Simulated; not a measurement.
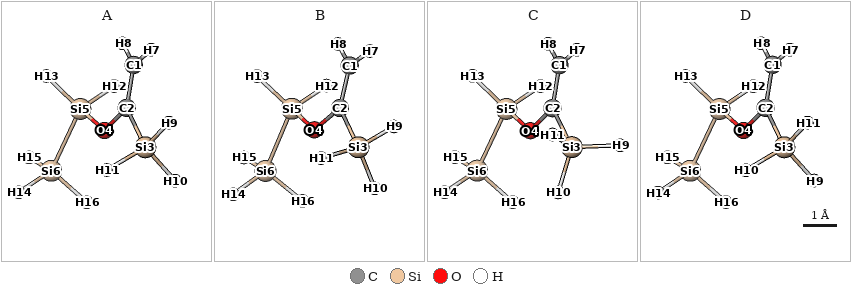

4 geometries from a converged minimum-energy path of C$_{2}$H$_{10}$OSi$_{3}$, shuffled. A ball-and-stick model, seen from a free direction.

These are results of RKS B3LYP-D4/6-31G, not measurements. Run with 5 movable images; climbing image; force threshold 0.03 eV/Å; iteration limit 49; starting path by image-dependent pair potential.

> Which of them lies highest in energy?

C. In order along the path, whose images run from 0 to 6: D (image 0, 0.0 kJ/mol), C (image 3, +8.3 kJ/mol), B (image 5, +1.4 kJ/mol), A (image 6, 0.0 kJ/mol). The motion is a rotation about the C2–Si3 bond by about 120°. No bond forms or breaks between the ends.

Cost: 5.7 min on 1 thread of Arm Neoverse V1 (shared host), peak memory 0.23 GiB.
